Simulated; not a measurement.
# Collinear magnetic orders of 1 ML Cr on Pd(111), hcp site, 2 substrate layers

Aim: find out whether 1 ML Cr on Pd(111), hcp site, 2 substrate layers carries moments, and which collinear order costs least.

Program: an electronic-structure code. Level of theory: LDA; plane-wave spin-polarised DFT, collinear, PAW, self-consistent single point; PAW set soft_1. Results are calculated unless marked as measured.

## (1) Starting point

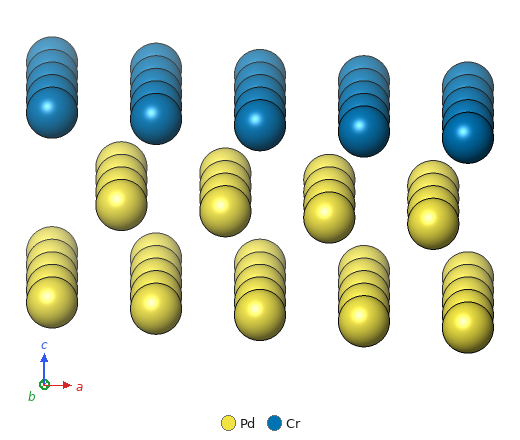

The cell as given, nearly edge on (palladium yellow, chromium blue). 4×4×1 cells are drawn. Some periodic images of atoms are drawn too.

The cell holds 3 atoms: 2 Pd and 1 Cr. Cell: a = 2.753 Å, b = 2.753 Å, c = 18.376 Å, α = 90.0°, β = 90.0°, γ = 120.0°. pseudomorphic film on the measured substrate lattice, hard-sphere layer spacings, unrelaxed, 14 A of vacuum. Vacuum lies along c.

## (2) Order 1, typed as ferro +

The density is converged from the given moments; the state reached depends on that start.

All moments start parallel, the simplest order.

Input file input.yaml:

```yaml
crystal:
  lattice:
    - [2.752767, 0.0, 0.0]
    - [-1.376383, 2.383966, 0.0]
    - [0.0, 0.0, 18.376113]
  atoms:
    - { symbol: Pd, position: [0.0, 0.0, 0.380929] }
    - { symbol: Pd, position: [0.666667, 0.333333, 0.503242] }
    - { symbol: Cr, position: [0.0, 0.0, 0.619071], spin: 2.5 }
magnetization:
  spin_polarized: true
kpoints:
  mp_grid: { grid: [14, 14, 1] }
hamiltonian:
  xc: lda
  pseudopotentials: { kind: paw, paw: { folder: soft_1 }, xc_functional: pbe }
scf:
  occupations: { method: fermi_dirac, width: 0.1 }
  lower_state_search: "off"
checkpoint:
  write: ground.run
  compress: false
  write_wavefunctions: false
  write_every: 100000
output:
  write_density: true
  write_potential: true
  elf: true
  volumetric_format: npy
```

The run is started by

```
$ dft run input.yaml --threads 4 --pin off --max-ram 8192MiB --backend cpu --events-out ev --progress --plain --runs-dir out
```

Numbers of over 12 decimals in the logs are rounded to 6 here.

Log:

```text
Warning: the atoms were moved onto the symmetric positions of the space group found under crystal.symmetry.tolerance 1.0e-5 (fractional; no operation is sought that the atoms, as they stand in a round, miss by more than twice it, and no atom is moved by as much as it), and the run uses the moved positions. Before a round's move an operation carried an atom to 1.84e-6 Å from where it should land, the largest such dist [...]
Engine: dft, aarch64-unknown-linux-gnu
Pseudopotentials: kind: paw
Pseudopotential: Pd, paw, valence charge 18, recommended cutoff 420 eV (normal), soft_1/Pd.paw
Pseudopotential: Cr, paw, valence charge 14, recommended cutoff 420 eV (normal), soft_1/Cr.paw
Functional definition: SPW92
  exchange = slater_x
  correlation = pw_c
Crystal: 3 atoms, lattice volume = 120.593 Å³
Basis set: ecut = 420 eV, 2359 PW (Γ)
Bands: 32, of which v1, the nominal top of the filled ones, is band 25 counted from 1 (24 counted from 0)
Symmetry: 6 space group operations
Space group: P3m1 (ITA 156), of the structure as read, at distance tolerance 4.9e-5 Å
Magnetic group: BNS 156.49 (UNI 1279), of the structure as read, at distance tolerance 4.9e-5 Å
k-points: 24 of 196 (time reversal used)
Non-local potential: Pd, projectors of the file, l = 0: 2, l = 1: 2, l = 2: 2, l = 3: 1
Non-local potential: Cr, projectors of the file, l = 0: 3, l = 1: 2, l = 2: 3, l = 3: 1
PAW form: soft (Blöchl's): semilocal exchange-correlation on the pseudo side does not see the compensation charge
PAW frozen core: Pd, regenerated for the run's functional, and the local potential with it (the file was generated under x = pbe(κ = 0.804, μ = 0.219515), c = pbe(β = 0.066725))
PAW frozen core: Cr, regenerated for the run's functional, and the local potential with it (the file was generated under x = pbe(κ = 0.804, μ = 0.219515), c = pbe(β = 0.066725))
PAW one-centre angular grid: Pd, 590 points (default); XC on 64 Gauss nodes
PAW one-centre angular grid: Cr, 590 points (default); XC on 64 Gauss nodes
Initial density: superposition of atomic densities (neutral atoms: chi_scale 0, normalization atom)
Starting moments: Σ|m| = 2.5 μB on 1 of 3 sites
Initial wavefunctions: pseudopotential atomic-orbital guess
Functional: x = slater, c = lda
SCF iter   1: F=—  HF=-17015.924660 eV  |F-HF|=—  |Δ(HF+E_count)|=         —  Δρ=9.56e-2 (↑8.46e-2 ↓9.56e-2)  dr2=1.92e2  dr2_m=4.94e-1  M=1.846 μB ∫|m|=2.071 μB  β_m=0.30  ethr=3.10e-3  ⟨swp⟩=7.2  Hψ=6620  notcnv=0
preconditioner: auto → LDOS  [metal: Δε(μ)=0.014 eV  Ē_g=5.249 eV  σ=0.100 eV  W_gap=0.04  n_scr=12 (ndim 8)  ℏωp=17.2 eV  f_vac=0.573  D(μ)=5.65/eV (n_scr^D=58)]
spin=Collinear: LDOS preconditioning applied to the charge; magnetization (m = ρ↑ − ρ↓) channel mixes plain (no charge-response kernel on spin).
SCF iter   2: F=—  HF=-17010.798586 eV  |F-HF|=—  |Δ(HF+E_count)|=    5.13e0  Δρ=5.82e-2 (↑5.05e-2 ↓5.82e-2)  dr2=7.44e1  dr2_m=9.62e-2  M=1.906 μB ∫|m|=2.193 μB  β_m=0.30  ethr=3.10e-3  ⟨swp⟩=2.5  Hψ=3611  notcnv=0  defer=6
SCF iter   3: F=—  HF=-17009.651954 eV  |F-HF|=—  |Δ(HF+E_count)|=    1.15e0  Δρ=1.45e-2 (↑1.37e-2 ↓1.45e-2)  dr2=8.16e-1  dr2_m=2.92e-2  M=2.355 μB ∫|m|=2.502 μB  β_m=1.00  ethr=3.10e-3  ⟨swp⟩=2.4  Hψ=2863  notcnv=0  defer=6
SCF iter   4: F=—  HF=-17009.574575 eV  |F-HF|=—  |Δ(HF+E_count)|=   7.74e-2  Δρ=6.02e-3 (↑5.92e-3 ↓6.02e-3)  dr2=2.43e-1  dr2_m=2.23e-3  M=2.381 μB ∫|m|=2.565 μB  β_m=1.00  ethr=1.63e-3  ⟨swp⟩=2.2  Hψ=2658  notcnv=0  defer=12
SCF iter   5: F=—  HF=-17009.558268 eV  |F-HF|=—  |Δ(HF+E_count)|=   1.63e-2  Δρ=2.73e-3 (↑2.73e-3 ↓2.57e-3)  dr2=1.54e-1  dr2_m=4.93e-4  M=2.434 μB ∫|m|=2.593 μB  β_m=1.00  ethr=4.85e-4  ⟨swp⟩=2.4  Hψ=2072  notcnv=0  defer=12
SCF iter   6: F=—  HF=-17009.556211 eV  |F-HF|=—  |Δ(HF+E_count)|=   2.06e-3  Δρ=8.26e-4 (↑7.01e-4 ↓8.26e-4)  dr2=4.13e-3  dr2_m=6.38e-5  M=2.444 μB ∫|m|=2.607 μB  β_m=1.00  ethr=3.09e-4  ⟨swp⟩=1.6  Hψ=1625  notcnv=0  defer=12
SCF iter   7: F=—  HF=-17009.555353 eV  |F-HF|=—  |Δ(HF+E_count)|=   8.58e-4  Δρ=8.30e-4 (↑8.30e-4 ↓6.11e-4)  dr2=7.06e-3  dr2_m=6.33e-5  M=2.449 μB ∫|m|=2.617 μB  β_m=1.00  ethr=8.27e-6  ⟨swp⟩=2.0  Hψ=2320  notcnv=0  defer=12
SCF iter   8: F=—  HF=-17009.554981 eV  |F-HF|=—  |Δ(HF+E_count)|=   3.72e-4  Δρ=3.04e-4 (↑3.04e-4 ↓2.26e-4)  dr2=4.21e-4  dr2_m=1.38e-5  M=2.454 μB ∫|m|=2.621 μB  β_m=1.00  ethr=8.27e-6  ⟨swp⟩=1.0  Hψ=1524  notcnv=0  defer=12
SCF iter   9: F=—  HF=-17009.554940 eV  |F-HF|=—  |Δ(HF+E_count)|=   4.16e-5  Δρ=1.37e-4 (↑1.37e-4 ↓1.35e-4)  dr2=2.94e-5  dr2_m=1.21e-5  M=2.453 μB ∫|m|=2.619 μB  β_m=0.30  ethr=8.42e-7  ⟨swp⟩=2.1  Hψ=2166  notcnv=0  defer=12
Mixer restart at iter 9: flushing history
spin-set hold released at iteration 9 (site moments contracting): the magnetisation degrees of freedom join the quasi-Newton model from the next iteration; the mixer history was flushed
[...]
SCF iter  39: F=—  HF=-17009.555222 eV  |F-HF|=—  |Δ(HF+E_count)|=   1.72e-4  Δρ=2.05e-4 (↑1.22e-4 ↓2.05e-4)  dr2=1.02e-4  dr2_m=2.76e-5  M=2.369 μB ∫|m|=2.533 μB  β_m=0.00  ethr=1.24e-8  ⟨swp⟩=3.6  Hψ=3591  notcnv=0  defer=12
SCF iter  40: F=—  HF=-17009.555509 eV  |F-HF|=—  |Δ(HF+E_count)|=   2.87e-4  Δρ=2.61e-4 (↑1.84e-4 ↓2.61e-4)  dr2=1.64e-4  dr2_m=4.97e-5  M=2.249 μB ∫|m|=2.411 μB  ethr=1.24e-8  ⟨swp⟩=5.9  Hψ=7475  notcnv=0
Mixer restart at iter 40: flushing history
iteration 40: the SCF's residuals had fallen too slowly under its mixing. It goes on by minimising its free energy, and can end on another state than longer mixing would; under `scf.algorithm: density_mixing` no SCF does so, but by `scf.convergence.dm_fallback`
SCF iter  41: F=—  HF=-17009.570111 eV  |F-HF|=—  |Δ(HF+E_count)|=   1.46e-2  Δρ=3.04e-3 (↑8.43e-4 ↓3.04e-3)  dr2=8.54e-3  dr2_m=3.13e-3  M=1.416 μB ∫|m|=1.556 μB  ethr=1.24e-8  ⟨swp⟩=5.9  Hψ=11468  notcnv=0
SCF iter  42: F=—  HF=-17009.606023 eV  |F-HF|=—  |Δ(HF+E_count)|=   3.59e-2  Δρ=2.68e-4 (↑2.68e-4 ↓2.04e-4)  dr2=3.08e-4  dr2_m=1.84e-5  M=0.027 μB ∫|m|=0.033 μB  ethr=1.24e-8  ⟨swp⟩=6.0  Hψ=8646  notcnv=0
SCF iter  43: F=—  HF=-17009.606000 eV  |F-HF|=—  |Δ(HF+E_count)|=   2.36e-5  Δρ=4.65e-5 (↑4.52e-5 ↓4.65e-5)  dr2=5.90e-5  dr2_m=7.92e-8  M=0.002 μB ∫|m|=0.002 μB  ethr=1.24e-8  ⟨swp⟩=3.2  Hψ=5775  notcnv=0
SCF iter  44: F=—  HF=-17009.605999 eV  |F-HF|=—  |Δ(HF+E_count)|=   1.01e-6  Δρ=1.10e-5 (↑9.31e-6 ↓1.10e-5)  dr2=2.41e-6  dr2_m=1.76e-9  M=0.000 μB ∫|m|=0.000 μB  ethr=1.24e-8  ⟨swp⟩=1.2  Hψ=3346  notcnv=0
SCF iter  45: F=—  HF=-17009.605999 eV  |F-HF|=—  |Δ(HF+E_count)|=   2.85e-8  Δρ=9.34e-7 (↑7.05e-7 ↓9.34e-7)  dr2=2.82e-8  dr2_m=7.22e-11  M=0.000 μB ∫|m|=0.000 μB  ethr=2.00e-10  ⟨swp⟩=1.9  Hψ=3482  notcnv=0
SCF iter  46: F=-17009.605999 eV  HF=-17009.605999 eV  |F-HF|=3.13e-9  |Δ(HF+E_count)|=  4.55e-10  Δρ=3.55e-7 (↑3.47e-7 ↓3.55e-7)  dr2=3.14e-9  dr2_m=3.82e-13  M=0.000 μB ∫|m|=0.000 μB  ethr=5.65e-11  ⟨swp⟩=1.0  Hψ=3264  notcnv=0
SCF iter  47: F=-17009.605999 eV  HF=-17009.605999 eV  |F-HF|=3.13e-9  |Δ(HF+E_count)|=  3.64e-11  Δρ=3.55e-7 (↑3.45e-7 ↓3.55e-7)  dr2=3.13e-9  dr2_m=4.61e-13  M=0.000 μB ∫|m|=0.000 μB  ethr=6.28e-12  ⟨swp⟩=1.0  Hψ=3804  notcnv=0
WARN: the starting moments were not kept: the SCF closed with an absolute magnetisation of 6.4e-7 μB, where they sum to 2.5 μB in size (1 site). That is at most 0.1 of that sum. Measured as dr2_m measures the in/out step, that magnetisation stands 1.2e-13 eV from none, at or under the dr2_threshold of 1.0e-7 eV: it is no larger than a step whose dr2_m would equal this threshold. The system may hold no moment; this SC [...]
SCF 1 converged in 47 iterations: F = -17009.605999 eV  dr2 = 3.13e-9
  greatest PAW one-centre occupation: 1.001 electrons in one spin orbital (limit 2), on the Cr atom at site 2 (counted from 0), in its partial waves of l = 0
WARN: The output density's exchange-correlation potential varies sharply where the density is thin. Do not read a vacuum level from v_tot or v_xc, or from such a field of the output density. On a cell that repeats whose density bears no net charge and no dipole along the vacuum's axis use v_es (v_loc + v_h of the components); under efield.dipole_correction with no amplitude use v_es + v_field, which holds any externa [...]
SCF converged after 47 iterations
Stability not told: the lowest value that the SCF's own minimisation read on its close, 1.1e-1 (residual 1.1e-5), is positive but too near zero to vouch for directions that it does not look along: no lower mode is shown, and none is ruled out
Magnetization: 0.0000 μB (25.0000 up, 25.0000 down)
Absolute magnetization: 0.0000 μB (∫|ρ↑−ρ↓|, with the PAW one-centre terms)
Spin contamination: 0.0000 ħ² per cell (⟨S²⟩ above its minimum at these occupations)
Per-site moments (μB) at R_I (Å): [(5.174128906544168e-8, 1.135516), (4.007387917954012e-8, 1.095758), (1.7625675609153118e-7, 1.095758)]
Free energy (F): -17009.605999 eV
Harris-Foulkes:  -17009.605999 eV  (|F-HF|=3.13e-9)
Internal energy: -17009.463763 eV  (E = F + TS)
E sigma→0 (E₀):  -17009.534881 eV
Entropy (-TS):   -0.142236 eV (-47.412 meV/atom)
Fermi energy:    3.074061 eV
--- Per-component energies (eV) ---
  E_band       = -1240.565494
  E_kinetic    = 1192.979960
  E_local      = -51598.841885  (includes V_loc(G=0)·N_el)
  E_nonlocal   = 800.475193
  E_hartree    = 24992.447764
  E_xc         = -386.403539
  E_vxc        = -491.571007  (∫ρ·V_xc dr)
  E_paw        = -8530.416519  (= ΣΔE_a)
  E_vpaw       = -1128.506397  (= ΣTr[D̂ρ^β])
  E_aug_tail   = 0.001238  (compensation charges beyond the density's cutoff)
  E_ewald      = 16518.567432
  E_core_change = 1.726594  (= ΣΔE_core)
  E_smearing   = -0.142236  (= −TS)
  E_closure    = 0.000000  (closes the sum)
  Σ components = -17009.605999   (vs F -17009.605999, Δ=0.00e0)
--- Band table (eV; the first three rows and the last of 48) ---
  k-point 0 ↑: bands = [... 21 lower, 1.3728, 1.8454, 2.6141, 2.6141, 2.8855, 3.0916, 3.0916, 4.0900, ... 3 higher]
  k-point 1 ↑: bands = [... 21 lower, 1.3729, 1.9935, 2.3260, 2.6139, 2.9040, 3.0105, 3.1562, 4.0100, ... 3 higher]
  k-point 2 ↑: bands = [... 21 lower, 1.4448, 1.8667, 2.2484, 2.6044, 2.7527, 2.9376, 3.3551, 4.0605, ... 3 higher]
  k-point 23 ↓: bands = [... 21 lower, 2.3564, 2.5124, 2.5604, 3.2457, 3.3102, 3.8208, 8.4441, 8.8262, ... 3 higher]
```

It took 35 s on 4 threads of Arm Neoverse V2, shared host; peak memory 0.68 GiB; 2.3 min of CPU time.

The site moment vanishes on all atoms.

The run ends non-magnetic by the rule used here (no moment over 0.15 μB; the largest is 0.000).

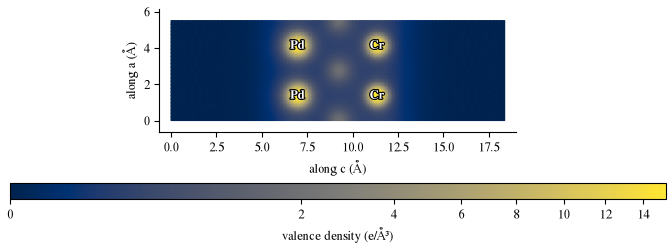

Valence density in the ca plane at fractional y = 0.000, with atoms of Pd and Cr within 0.2 Å of it. It is the smooth field of the valence electrons, not physical close to the nuclei. The map starts off the cell's origin, so that atoms lie inside it. The colour scale is stretched toward low values.

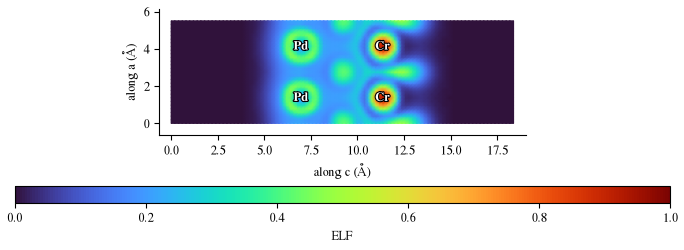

ELF in the ca plane at fractional y = 0.000, with atoms of Pd and Cr within 0.2 Å of it. It is the smooth field of the valence electrons, not physical close to the nuclei. The map starts off the cell's origin, so that atoms lie inside it.

## (3) Order 2, typed as antiferro q=(0,1/2,0) +−

Wavevectors q are in fractions of the reciprocal vectors of the first cell as typed.

Now an order with opposed moments, at the same cutoff and smearing.

The cell is doubled to 6 atoms to hold this order.

input.yaml, the sections that differ from step 2:

```yaml
crystal:
  lattice:
    - [2.752767, 0.0, 0.0]
    - [-2.752766, 4.767932, 0.0]
    - [0.0, 0.0, 18.376113]
  atoms:
    - { symbol: Pd, position: [0.0, 0.0, 0.380929] }
    - { symbol: Pd, position: [0.0, 0.5, 0.380929] }
    - { symbol: Pd, position: [0.666667, 0.1666665, 0.503242] }
    - { symbol: Pd, position: [0.666667, 0.6666665, 0.503242] }
    - { symbol: Cr, position: [0.0, 0.0, 0.619071], spin: 2.5 }
    - { symbol: Cr, position: [0.0, 0.5, 0.619071], spin: -2.5 }
kpoints:
  mp_grid: { grid: [14, 7, 1] }
# magnetization, hamiltonian, scf, checkpoint: as in step 2
# output: removed
```

Log:

```text
[...]
Crystal: 6 atoms, lattice volume = 241.187 Å³
Basis set: ecut = 420 eV, 4703 PW (Γ)
Bands: 63, of which v1, the nominal top of the filled ones, is band 50 counted from 1 (49 counted from 0)
Symmetry: 2 space group operations
[...]
k-points: 32 of 98 (time reversal used)
[...]
Starting moments: Σ|m| = 5 μB on 2 of 6 sites
Starting magnetic order: antiferromagnet; a translation exchanges its spin sublattices: spin-degenerate at every k-point
[...]
SCF iter   1: F=—  HF=-34032.019608 eV  |F-HF|=—  |Δ(HF+E_count)|=         —  Δρ=8.47e-2 (↑8.47e-2 ↓8.47e-2)  dr2=3.05e2  dr2_m=1.00e0  M=0.000 μB ∫|m|=4.315 μB  β_m=0.30  ethr=3.10e-3  ⟨swp⟩=8.4  Hψ=8669  notcnv=0  defer=8
[...]
SCF iter  21: F=-34019.870037 eV  HF=-34019.870037 eV  |F-HF|=8.73e-11  |Δ(HF+E_count)|=  3.93e-10  Δρ=9.92e-8 (↑9.92e-8 ↓9.92e-8)  dr2=1.61e-10  dr2_m=5.70e-12  M=0.000 μB ∫|m|=6.552 μB  ethr=1.00e-12  ⟨swp⟩=1.0  Hψ=4870  notcnv=0
SCF 1 converged in 21 iterations: F = -34019.870037 eV  dr2 = 1.61e-10
[...]
SCF converged after 21 iterations
an eigenvalue changed by more than its tolerance at an iteration that met the thresholds in force, so the SCF went on 4 times, its first undamped step at iteration 17: the last check found none over its tolerance
Magnetization: 0.0000 μB (50.0000 up, 50.0000 down)
Absolute magnetization: 6.5766 μB (∫|ρ↑−ρ↓|, with the PAW one-centre terms)
[...]
Per-site moments (μB) at R_I (Å): [(0.00799695, 1.135516), (-0.00799695, 1.135516), (0.00298266, 1.095757), (-0.00298266, 1.095757), (2.880141, 1.095757), (-2.880141, 1.095757)]
Free energy (F): -34019.870037 eV
[...]
Internal energy: -34019.615646 eV  (E = F + TS)
E sigma→0 (E₀):  -34019.742841 eV
Entropy (-TS):   -0.254391 eV (-42.398 meV/atom)
Fermi energy:    3.142960 eV
[...]
```

It took 26 s on 4 threads; peak memory 0.92 GiB; 97 s of CPU time.

Site moment by atom:

```
atom  site moment (μB)
 Pd1              0.01
 Pd2             -0.01
 Pd3              0.00
 Pd4              0.00
 Cr5              2.88
 Cr6             -2.88
```

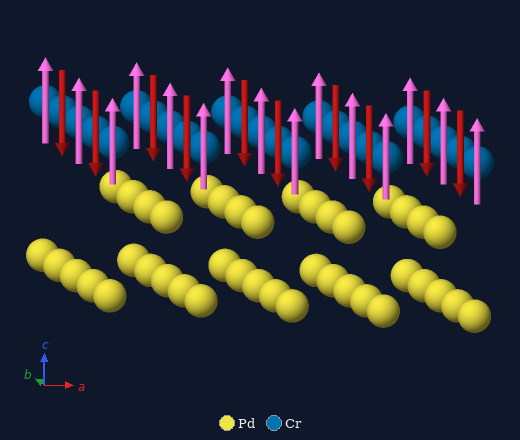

Site moment as arrows, the longest 2.88 μB. Up and down stand for the sign. Arrows give size and sign along the axis of quantisation, drawn up and down the page. The two directions have two colours. 4×2×1 cells are drawn. Some periodic images of atoms are drawn too.

The run ends antiferromagnetic, with moments up to 2.88 μB, 110 meV an atom below the first run in free energy.

## (4) The states side by side

Lowest of the starts tried; no proof of the ground state; «order kept» is no where a typed moment turned over or fell under 0.15 μB. Ranking, by row:

```
             typed order        final state  order kept  energy over the lowest (meV an atom)  energy (meV a magnetic atom)  largest moment (μB)  net moment (μB a cell)  atoms
antiferro q=(0,1/2,0) +-  antiferromagnetic         yes                                     0                             0                 2.88                       0      6
                 ferro +       non-magnetic          no                                 109.7                           329                    0                       0      3
```

## (5) What came out

```json
{
  "lowest state found": "antiferromagnetic (typed antiferro q=(0,1/2,0) +−)",
  "largest site moment in that state": "2.88 μB",
  "net moment a cell in that state": "0 μB",
  "next state": "non-magnetic, 329 meV a magnetic atom higher"
}
```

In words: Of the runs that finished, the antiferromagnetic state from the start «antiferro q=(0,1/2,0) +−» lies lowest, with moments up to 2.88 μB, 329 meV a magnetic atom below the next, a non-magnetic state. That difference is the free energy gained by forming the moments at this smearing; at zero width it is larger. 1 of 2 starts lost or turned typed moments, so their energies belong to the state reached, not the one typed. A coupling run on the lowest state with moments reads a negative rotation (-68 meV a cell at q = (0.30, -0.30, 0.00) of its cell, a point of a coarse mesh), so another order, collinear or not, may lie lower; for orders in the ranking the self-consistent energies outweigh this reading.

To bear in mind: Only free energies at a smearing of 0.1 eV are compared; with states at the Fermi level the differences shift at zero width. Only 2 distinct end states were reached, which is no proof of the ground state: further patterns and wavevectors are not in the ranking. The program's own search for lower states was off in the run that this rests on.

[Logs and program files are shortened in this print: banners, set-up blocks, solver, clock and traceback lines can be left out without a mark of their own.]

[Logs are printed without paths, hosts, clocks, repeated set-up lines and the standing remarks that a program may print on its own settings, such as how far it seeks lower states.]

[Hosts, paths, dates, database ids (printed as entryN), source tags and the programs' standing remarks are cut or masked in the printed files.]

[Where a cell is said to come from a database of computed structures, the database is the Materials Project.]
